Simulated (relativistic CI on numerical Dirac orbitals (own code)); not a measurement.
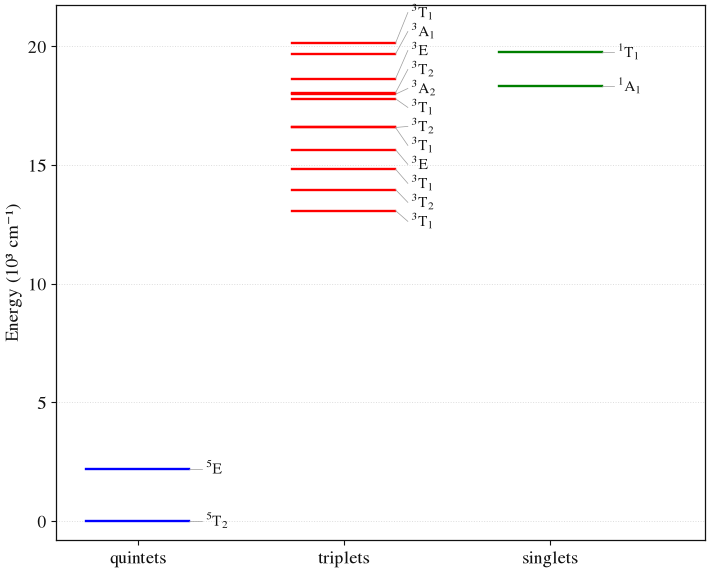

Terms of d⁴ with B = 670 and C = 2,860 cm⁻¹ in a field of Td symmetry with 10Dq = −2,200 cm⁻¹. Parametric ligand-field model of a d shell (Racah B and C, crystal field, no spin-orbit coupling), computed by exact diagonalisation.

Q: What absorption bands follow from this ladder?

A: The ground term is ⁵T₂, high spin, with 2.0 electrons in the e pair. Lowest spin-allowed bands: ⁵E at 2,200 cm⁻¹. Lowest spin-forbidden terms: ³T₁ at 13,100 cm⁻¹ and ³T₂ at 14,000 cm⁻¹.
